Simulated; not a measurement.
# Li(100) / 2 layers MgS / Pb(100): current against voltage, part 2 of 2

How much leaks through the barrier in Li(100) / 2 layers MgS / Pb(100)?

unnamed code; plane-wave DFT, PBE+D3(BJ), PAW files; relaxation of a short slab with its lowest layers held; PAW set soft_1 (the session's first sound run).

So far. Step 2 (Relaxation of a short slab): One spacing between layers goes from 1.75 Å at the start to 1.41 Å. The largest force component on a free atom ends at 0.0100 eV/Å, under the tolerance of 0.03, after 9 steps.

## Step 3: The bias sweep

This step: plane-wave DFT, PBE, PAW files; density and current solved under bias between two reservoirs (Landauer), middle relaxed in a short slab, bulk layers laid on; PAW set soft_1.

System of this step: Li(100) / 2 layers MgS / Pb(100). The cell holds 28 atoms: 14 Li, 2 S, 2 Mg and 10 Pb. Its edges and angles: a = 3.510 Å, b = 3.510 Å, c = 67.017 Å, α = 90.0°, β = 90.0°, γ = 90.0°. It derives from MgS and Li and Pb. Regions: left lead, 14 atoms (14 Li); barrier, 4 atoms (2 S and 2 Mg); right lead, 10 atoms (10 Pb). Vacuum lies along c.

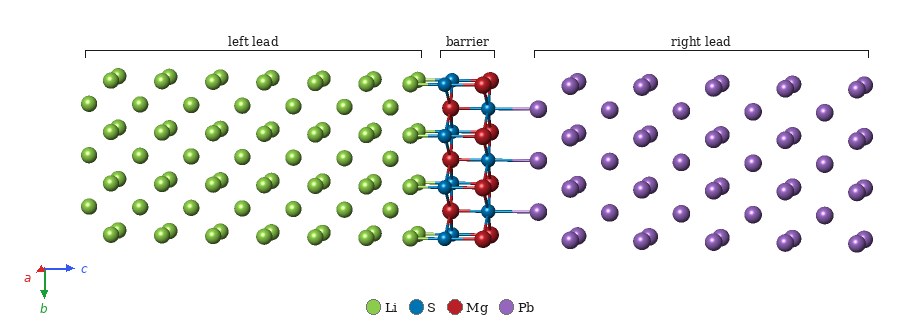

The cell of this step (lithium green, sulfur blue, magnesium red, lead purple). 1×3×1 cells are drawn. Some periodic images of atoms are drawn too.

File input.yaml:

```yaml
crystal:
  lattice:
    - [3.51, 0.0, 0.0]
    - [0.0, 3.51, 0.0]
    - [0.0, 0.0, 67.0171366239]
  atoms:
    - { symbol: Li, position: [0.5, 0.5, 0.1044508965] }
    - { symbol: Li, position: [0.0, 0.0, 0.1306382284] }
    - { symbol: Li, position: [0.5, 0.5, 0.1568255603] }
    - { symbol: Li, position: [0.0, 0.0, 0.1830128922] }
    - { symbol: Li, position: [0.5, 0.5, 0.2092002241] }
    - { symbol: Li, position: [0.0, 0.0, 0.235387556] }
    - { symbol: Li, position: [0.5, 0.5, 0.2615748879] }
    - { symbol: Li, position: [0.0, 0.0, 0.2877622198] }
    - { symbol: Li, position: [0.5, 0.5, 0.3139495517] }
    - { symbol: Li, position: [0.0, 0.0, 0.3401368836] }
    - { symbol: Li, position: [0.5, 0.5, 0.3663242155] }
    - { symbol: Li, position: [0.0, 0.0, 0.3925115474] }
    - { symbol: Li, position: [0.5, 0.5, 0.4135077128] }
    - { symbol: Li, position: [0.0, 0.0, 0.4376869872] }
    - { symbol: S, position: [0.0, 0.0, 0.4729193453] }
    - { symbol: Mg, position: [0.5, 0.5, 0.4753465956] }
    - { symbol: S, position: [0.5, 0.5, 0.5137799677] }
    - { symbol: Mg, position: [0.0, 0.0, 0.5121276607] }
    - { symbol: Pb, position: [0.5, 0.5, 0.5652031733] }
    - { symbol: Pb, position: [0.0, 0.0, 0.6016108961] }
    - { symbol: Pb, position: [0.5, 0.5, 0.638353172] }
    - { symbol: Pb, position: [0.0, 0.0, 0.6750954479] }
    - { symbol: Pb, position: [0.5, 0.5, 0.7118377239] }
    - { symbol: Pb, position: [0.0, 0.0, 0.7485799998] }
    - { symbol: Pb, position: [0.5, 0.5, 0.7853222757] }
    - { symbol: Pb, position: [0.0, 0.0, 0.8220645517] }
    - { symbol: Pb, position: [0.5, 0.5, 0.8588068276] }
    - { symbol: Pb, position: [0.0, 0.0, 0.8955491035] }
kpoints:
  mp_grid: { grid: [6, 6, 1] }
hamiltonian:
  xc: pbe
  pseudopotentials: { kind: paw, paw: { folder: soft_1 } }
scf:
  occupations: { method: fermi_dirac, width: 0.1 }
  max_iter: 80
output:
  current_voltage:
    leads: [[4, 6], [23, 25]]
    bias: [0.5, -0.5, 1.0, -1.0]
    kmesh: [16, 16]
    de: 0.036
    electrode_ends: [13, 18]
  write_potential: true
  write_density: true
  volumetric_format: npy
  elf: true
```

On the command line:

```bash
> dft run input.yaml --threads 4 --pin off --max-ram 15360MiB --backend cpu --events-out ev --progress --plain --runs-dir out
```

Numbers of over 12 decimals in the logs are rounded to 6 here.

The program printed:

```text
[...]
Crystal: 28 atoms, lattice volume = 825.658 Å³
Basis set: ecut = 420 eV, 16107 PW (Γ)
Bands: 135, of which v1, the nominal top of the filled ones, is band 107 counted from 1 (106 counted from 0)
Symmetry: 8 space group operations
[...]
k-points: 10 of 36
[...]
SCF iter   1: F=—  HF=-127616.240275 eV  |F-HF|=—  |Δ(HF+E_count)|=         —  Δρ=2.10e-2  dr2=1.45e3  ethr=3.10e-3  ⟨swp⟩=13.3  Hψ=7956  notcnv=0  defer=18
[...]
SCF iter  11: F=-127609.792841 eV  HF=-127609.792841 eV  |F-HF|=7.07e-9  |Δ(HF+E_count)|=   1.40e-8  Δρ=6.05e-7  dr2=1.13e-8  ethr=4.67e-11  ⟨swp⟩=13.4  Hψ=5921  notcnv=0
SCF 1 converged in 11 iterations: F = -127609.792841 eV  dr2 = 1.13e-8
[...]
bias +0 V, iteration  1: dr2 5.43e-2 eV, mean Fermi level 4.5902 eV
bias +0 V, iteration  2: dr2 6.23e-4 eV, mean Fermi level 4.5930 eV
bias +0 V, iteration  3: dr2 3.76e-4 eV, mean Fermi level 4.5927 eV
bias +0 V, iteration  4: dr2 1.02e-5 eV, mean Fermi level 4.5931 eV
bias +0 V, iteration  5: dr2 3.26e-6 eV, mean Fermi level 4.5932 eV
bias +0 V, iteration  6: dr2 2.95e-7 eV, mean Fermi level 4.5933 eV
bias +0 V, iteration  7: dr2 2.92e-8 eV, mean Fermi level 4.5933 eV
bias +0.5 V, iteration  1: dr2 1.60e2 eV, mean Fermi level 4.5917 eV
bias +0.5 V, iteration  2: dr2 1.70e1 eV, mean Fermi level 4.5945 eV
bias +0.5 V, iteration  3: dr2 2.91e-2 eV, mean Fermi level 4.5927 eV
bias +0.5 V, iteration  4: dr2 1.54e-3 eV, mean Fermi level 4.5922 eV
bias +0.5 V, iteration  5: dr2 2.30e-4 eV, mean Fermi level 4.5922 eV
bias +0.5 V, iteration  6: dr2 7.28e-5 eV, mean Fermi level 4.5922 eV
bias +0.5 V, iteration  7: dr2 3.44e-6 eV, mean Fermi level 4.5922 eV
bias +0.5 V, iteration  8: dr2 3.92e-7 eV, mean Fermi level 4.5922 eV
bias +0.5 V, iteration  9: dr2 9.33e-8 eV, mean Fermi level 4.5923 eV
bias -0.5 V, iteration  1: dr2 6.79e-3 eV, mean Fermi level 4.5921 eV
bias -0.5 V, iteration  2: dr2 2.88e-3 eV, mean Fermi level 4.5955 eV
bias -0.5 V, iteration  3: dr2 2.14e-5 eV, mean Fermi level 4.5941 eV
bias -0.5 V, iteration  4: dr2 6.72e-6 eV, mean Fermi level 4.5941 eV
bias -0.5 V, iteration  5: dr2 2.43e-6 eV, mean Fermi level 4.5940 eV
bias -0.5 V, iteration  6: dr2 3.52e-7 eV, mean Fermi level 4.5940 eV
bias -0.5 V, iteration  7: dr2 1.97e-7 eV, mean Fermi level 4.5939 eV
bias -0.5 V, iteration  8: dr2 3.10e-8 eV, mean Fermi level 4.5939 eV
bias +1 V, iteration  1: dr2 1.90e-2 eV, mean Fermi level 4.5926 eV
bias +1 V, iteration  2: dr2 2.22e-3 eV, mean Fermi level 4.5903 eV
bias +1 V, iteration  3: dr2 1.17e-4 eV, mean Fermi level 4.5891 eV
bias +1 V, iteration  4: dr2 3.16e-5 eV, mean Fermi level 4.5889 eV
bias +1 V, iteration  5: dr2 5.91e-6 eV, mean Fermi level 4.5889 eV
bias +1 V, iteration  6: dr2 3.66e-7 eV, mean Fermi level 4.5888 eV
bias +1 V, iteration  7: dr2 4.78e-8 eV, mean Fermi level 4.5888 eV
bias -1 V, iteration  1: dr2 4.36e-2 eV, mean Fermi level 4.5951 eV
bias -1 V, iteration  2: dr2 2.31e-3 eV, mean Fermi level 4.5920 eV
bias -1 V, iteration  3: dr2 4.33e-4 eV, mean Fermi level 4.5915 eV
bias -1 V, iteration  4: dr2 1.33e-4 eV, mean Fermi level 4.5912 eV
bias -1 V, iteration  5: dr2 1.23e-5 eV, mean Fermi level 4.5910 eV
bias -1 V, iteration  6: dr2 4.10e-6 eV, mean Fermi level 4.5908 eV
bias -1 V, iteration  7: dr2 2.46e-7 eV, mean Fermi level 4.5908 eV
bias -1 V, iteration  8: dr2 5.85e-8 eV, mean Fermi level 4.5908 eV
transmission: 200 of 1935 steps passed
transmission: 387 of 1935 steps passed
[...]
transmission: 1935 of 1935 steps passed
[...]
SCF converged after 11 iterations
Free energy (F): -127609.792841 eV
[...]
Internal energy: -127609.323102 eV  (E = F + TS)
E sigma→0 (E₀):  -127609.557971 eV
Entropy (-TS):   -0.469739 eV (-16.776 meV/atom)
Fermi energy:    4.589552 eV
[...]
--- Band table (eV; the first three rows and the last of 10) ---
  k-point 0: bands = [... 103 lower, 5.1998, 5.4612, 5.9071, 6.2317, 6.4388, 6.5791, 6.5791, 6.7591, ... 24 higher]
  k-point 1: bands = [... 103 lower, 4.5680, 4.7169, 4.7818, 5.1193, 5.4228, 5.4764, 5.9621, 6.1357, ... 24 higher]
  k-point 2: bands = [... 103 lower, 3.6384, 3.8969, 4.1372, 4.2663, 4.6532, 4.8016, 5.1417, 5.2970, ... 24 higher]
  k-point 9: bands = [... 103 lower, 4.3242, 4.8190, 4.8512, 4.8512, 4.8521, 4.8930, 5.0043, 5.0043, ... 24 higher]
--- Current–voltage curve ---
  leads      : [4, 6] from 7.00 to 26.30 and [23, 25] from 40.32 to 60.02 Å, reservoirs outside 19.28 and 47.48
  electrodes : end at 29.33 and 37.88 Å
  density    : 186 bands, filled at a thermal energy of 1.000e-1 eV; current at 300 K
  bias (V)   current (A)   every other point   every other energy   edges, levels   drop (V)   electrons moved   misfit (meV)   iterations
        +0      0.0000e0            0.0000e0             0.0000e0        0.0000e0     +0.000            0.00e0           37.7   7
      +0.5     2.0927e-6           1.4796e-6            2.0983e-6      5.9638e-10     +0.486           8.75e-3           42.1   9
      -0.5    -2.6638e-6          -2.6571e-6           -2.6680e-6       8.8722e-9     -0.484          -7.89e-3           38.6   8
        +1     4.0917e-6           3.6492e-6            4.0916e-6      3.5267e-10     +0.966           1.88e-2           45.3   7
        -1    -4.9643e-6          -5.8806e-6           -4.9686e-6       3.7202e-9     -0.967          -1.48e-2           35.9   8
  At 0 V the conductance is 4.0857e-6 S, 3.3163e13 S/m².
```

It took 26 min on 4 threads of Arm Neoverse V1, shared host; peak memory 3.9 GiB; 1.6 h of CPU time.

This step gave:

* free energy: -127609.7928 eV
* energy at zero smearing: -127609.5580 eV
* Fermi energy: 4.590 eV
* conductance at 0 V: 3.32e13 S/m²
* conductance at 0 V per cell: 0.05273 G₀
* current at 0.5 V: 2.09e-6 A
* voltage drop at 0.5 V: 0.4857 V
* current at -0.5 V: -2.66e-6 A
* voltage drop at -0.5 V: -0.4839 V
* current at 1 V: 4.09e-6 A
* voltage drop at 1 V: 0.9656 V
* current at -1 V: -4.96e-6 A
* voltage drop at -1 V: -0.9666 V
* cell area: 12.32 Å²
* I/V at the lowest positive bias, per cell: 0.05402 G₀

Cell area 12.320 Å². Current through one cell, I against bias:

| bias (V) | current through one cell, I (μA) |
| --- | --- |
| -1.000 | -4.96 |
| -0.500 | -2.66 |
| 0.000 | 0 |
| 0.500 | 2.09 |
| 1.000 | 4.09 |

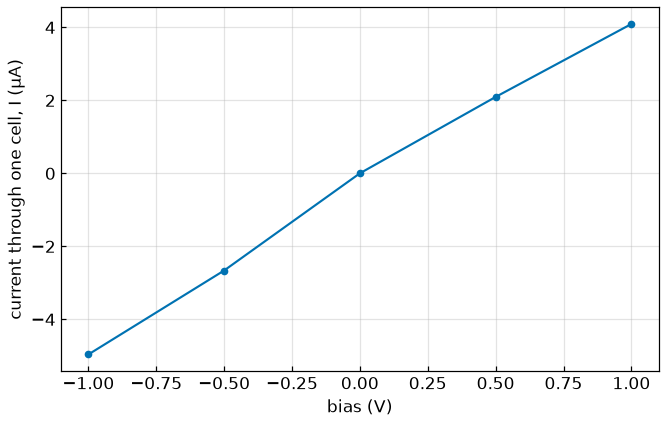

Current through one cell, I against bias.

Curves for up to five of the biases; the window between the two Fermi levels is ±V/2. The transmission per spin, zone mean by energy, zero at the mean Fermi level; read off at these points:

| energy (eV) | 0 V | 0.5 V | -0.5 V | 1 V | -1 V |
| --- | --- | --- | --- | --- | --- |
| -0.750 | - | - | - | 0.0144 | 0.0152 |
| -0.500 | - | 0.0204 | 0.0215 | 0.0190 | 0.0209 |
| -0.250 | 0.0312 | 0.0328 | 0.0301 | 0.0265 | 0.0413 |
| 0.000 | 0.0486 | 0.0484 | 0.0609 | 0.0554 | 0.0822 |
| 0.250 | 0.135 | 0.0900 | 0.107 | 0.0733 | 0.102 |
| 0.500 | - | 0.168 | 0.123 | 0.119 | 0.0920 |
| 0.720 | - | - | - | 0.187 | 0.119 |
| 0.750 | - | - | - | 0.161 | 0.102 |

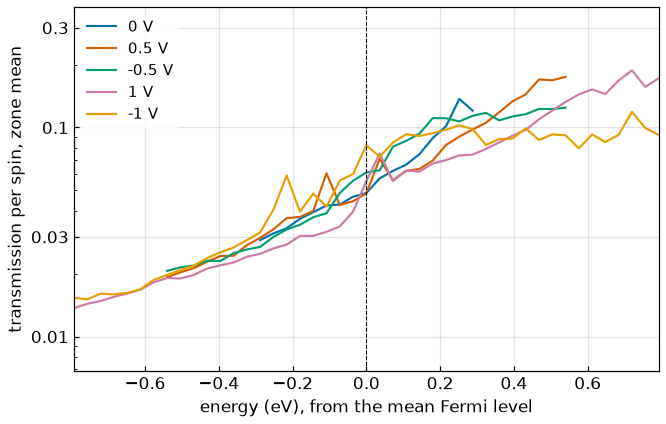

Transmission per spin, zone mean against energy.

The open channels of the leads at 0 V, zone mean by energy, zero at the Fermi level:

| energy (eV) | channels left | channels right |
| --- | --- | --- |
| -0.288 | 1.11 | 1.50 |
| -0.252 | 1.08 | 1.46 |
| -0.216 | 1.11 | 1.50 |
| -0.180 | 1.14 | 1.53 |
| -0.144 | 1.14 | 1.53 |
| -0.108 | 1.16 | 1.53 |
| -0.072 | 1.16 | 1.46 |
| -0.036 | 1.18 | 1.53 |
| 0.000 | 1.14 | 1.53 |
| 0.036 | 1.19 | 1.56 |
| 0.072 | 1.22 | 1.56 |
| 0.108 | 1.22 | 1.53 |
| 0.144 | 1.22 | 1.65 |
| 0.180 | 1.22 | 1.66 |
| 0.216 | 1.25 | 1.64 |
| 0.252 | 1.30 | 1.55 |
| 0.288 | 1.33 | 1.55 |

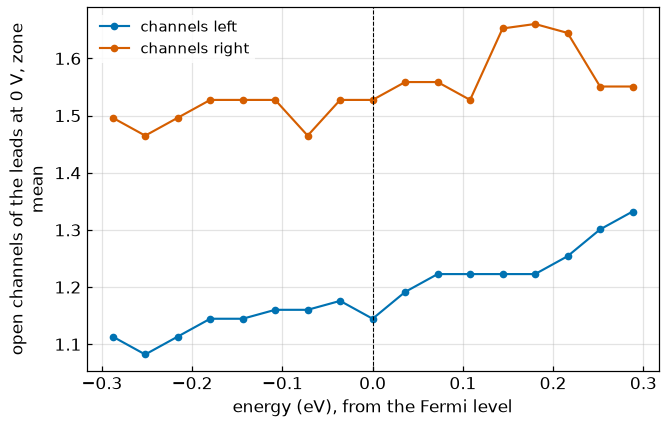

Open channels of the leads at 0 V, zone mean, plotted against energy.

Table of Hartree potential energy less that at 0 V, planar mean by z:

| z (Å) | 0.5 V (eV) | -0.5 V (eV) | 1 V (eV) | -1 V (eV) |
| --- | --- | --- | --- | --- |
| 10 | 0.249 | -0.249 | 0.495 | -0.501 |
| 20 | 0.244 | -0.242 | 0.477 | -0.485 |
| 30 | 0.234 | -0.230 | 0.471 | -0.459 |
| 40 | -0.245 | 0.240 | -0.494 | 0.479 |
| 50 | -0.241 | 0.246 | -0.485 | 0.489 |
| 60 | -0.251 | 0.252 | -0.505 | 0.499 |

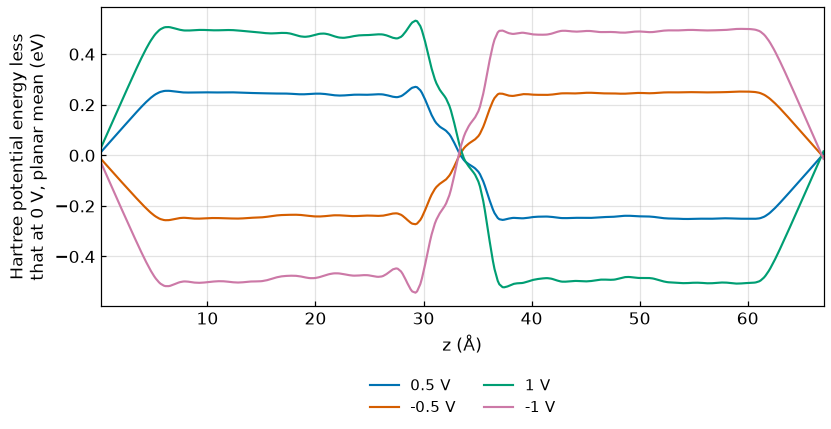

Hartree potential energy less that at 0 V, planar mean, plotted against z.

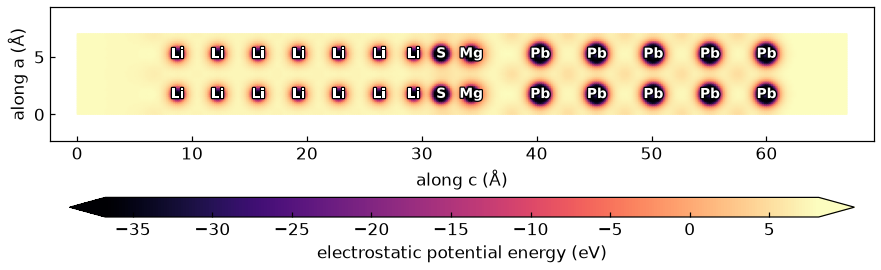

Electrostatic potential energy in the ca plane at fractional y = 0.000, with atoms of Li and S and Mg and Pb within 0.2 Å of it. With pseudopotentials it is smooth inside the atoms' cores, unlike the true potential. The map starts off the cell's origin, so that atoms lie inside it.

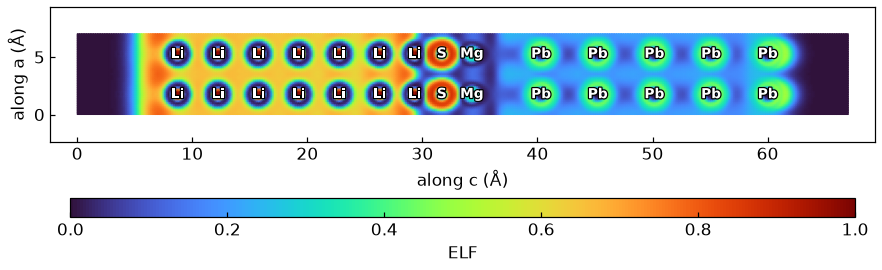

ELF in the ca plane at fractional y = 0.000, with atoms of Li and S and Mg and Pb within 0.2 Å of it. It is the smooth field of the valence electrons, not physical close to the nuclei. The map starts off the cell's origin, so that atoms lie inside it.

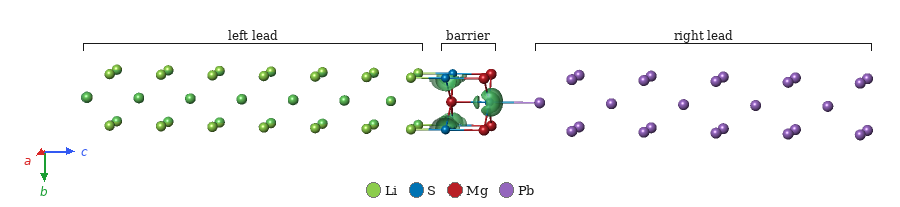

Surface of ELF = 0.85.

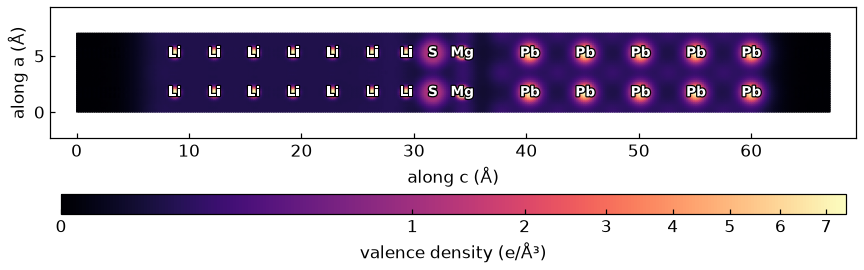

Valence density in the ca plane at fractional y = 0.000, with atoms of Li and S and Mg and Pb within 0.2 Å of it. It is the smooth field of the valence electrons, not physical close to the nuclei. The map starts off the cell's origin, so that atoms lie inside it. The colour scale is stretched toward low values.

The biased cycles converged, and the potential of a lead differs from one period to the next by at most 45 meV, within some hundredths of an eV as wanted.

By hand: at 1 V the transmission averages 0.0522 per spin between −V/2 and V/2, so I ≈ G0 T V = 7.748×10⁻⁵ S × 0.0522 × 1 V = 4.0e-6 A, against 4.1e-6 A from the program's sum.

## Step 4: Differences of the sweep

This step: plane-wave DFT, PBE, PAW files; density and current solved under bias between two reservoirs (Landauer), differences of the sweep; PAW set soft_1.

dI/dV by differences against bias:

| bias (V) | dI/dV by differences (G0 a cell) |
| --- | --- |
| -0.750 | 0.0594 |
| -0.250 | 0.0688 |
| 0.250 | 0.0540 |
| 0.750 | 0.0516 |

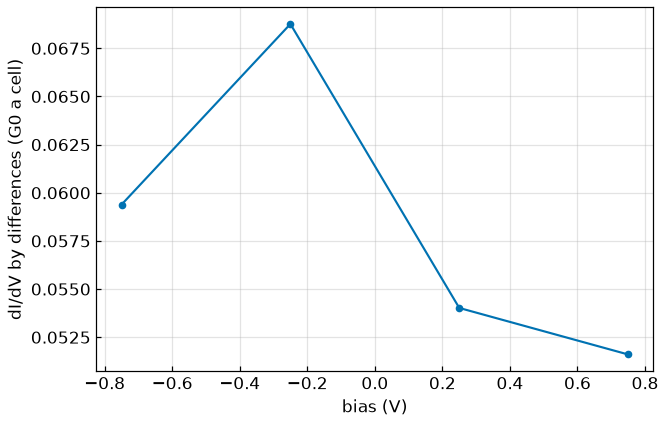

dI/dV by differences against bias.

Rectification, by row:

| \|V\| (V) | I(+V) / \|I(-V)\| |
| --- | --- |
| 0.5 | 0.7856 |
| 1 | 0.8242 |

## Step 5: Outcome

```yaml
conductance_at_0_v: 3.3e13 S/m²
current_density_at_minus_1_v: -4.03e13 A/m²
current_density_at_minus_0p5_v: -2.16e13 A/m²
current_density_at_0p5_v: 1.70e13 A/m²
current_density_at_1_v: 3.32e13 A/m²
voltage_drop_at_1_v: 0.966 V
```

What this shows: The junction passes 3.3e13 A/m² at 1 V and has a conductance of 3.3e13 S/m² at 0 V. With 0.053 G0 per surface cell the junction lies between tunnelling and contact. 96.6 % of the bias falls between the cuts in the two leads at 1 V, the rest at the reservoirs. From 0.5 to 1 V in size, I/V changes by a factor of 0.98 on the positive branch (near linear) and 0.93 on the negative one (near linear). At ±1 V the current is 1.2 times larger when the upper lead has the higher Fermi level, and the half mesh gives the same sense (1.6). On every other k-point the current differs by up to 29 % (at 0.5 V), so the mesh isn't converged. A semilocal functional makes the barrier's gap too small, which is expected to leave the current too high. Spin-orbit coupling is left out, which matters for Pb. The MgS is strained by -4.5 % in plane.

[Logs are printed without paths, hosts, clocks, repeated set-up lines and the standing remarks that a program may print on its own settings, such as how far it seeks lower states.]

[Hosts, paths, dates, database ids (printed as entryN), source tags and the programs' standing remarks are cut or masked in the printed files.]
